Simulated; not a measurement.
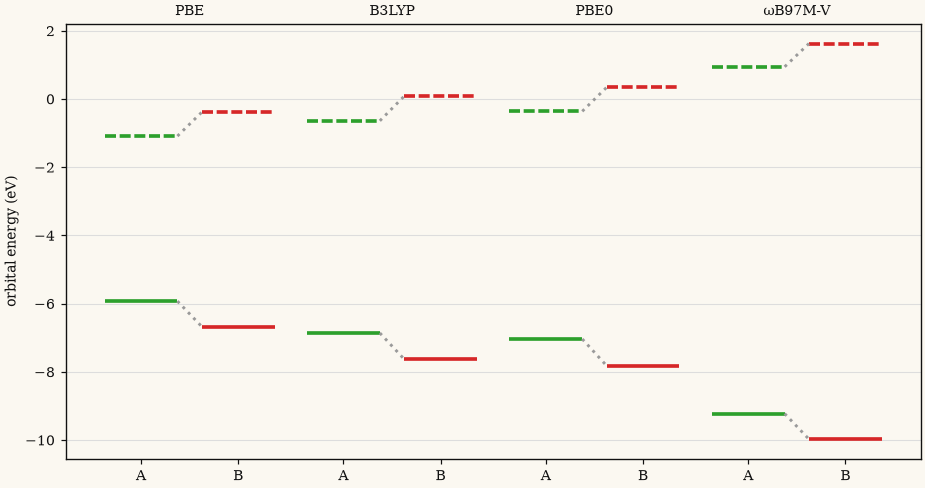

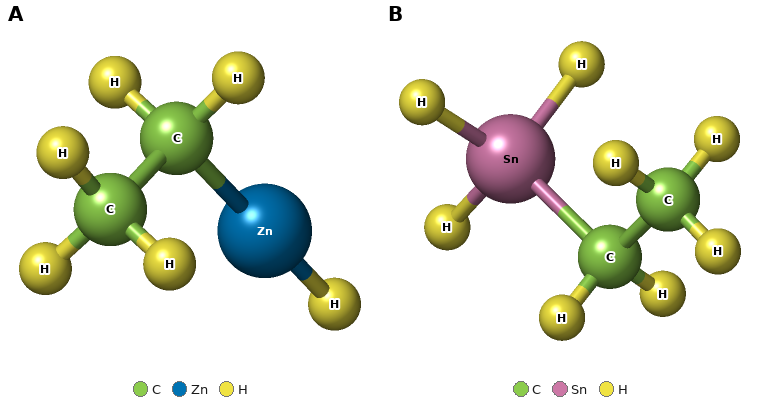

One change: A, C₂H₆Zn (SMILES C[CH2][ZnH]), becomes B, C₂H₈Sn (SMILES C[CH2][SnH3]). ZnH on C is replaced by SnH₃. HOMO (solid) and LUMO (dashed) computed in def2-TZVPP at PBE0-D4/def2-TZVP geometries, both minima by their frequencies, gas phase. Empty levels above zero depend strongly on the basis.

Q: What does the change do to HOMO and LUMO?

A: PBE: the HOMO falls by 0.74 eV, the LUMO rises by 0.70 eV, and the separation goes from 4.84 to 6.28 eV. B3LYP: the HOMO falls by 0.77 eV, the LUMO rises by 0.72 eV, and the separation goes from 6.22 to 7.71 eV. PBE0: the HOMO falls by 0.78 eV, the LUMO rises by 0.70 eV, and the separation goes from 6.68 to 8.16 eV. ωB97M-V: the HOMO falls by 0.75 eV, the LUMO rises by 0.68 eV, and the separation goes from 10.17 to 11.60 eV.

Q: Do the functionals agree on the effect?

A: They agree on the direction for both levels; the HOMO shift lies between −0.78 and −0.74 eV and the LUMO shift between 0.68 and 0.72 eV, while the separations themselves differ by up to 5.3 eV between functionals.

Known limits of this run: core potentials past krypton; spin-orbit coupling is left out, and with Sn it can shift these values.
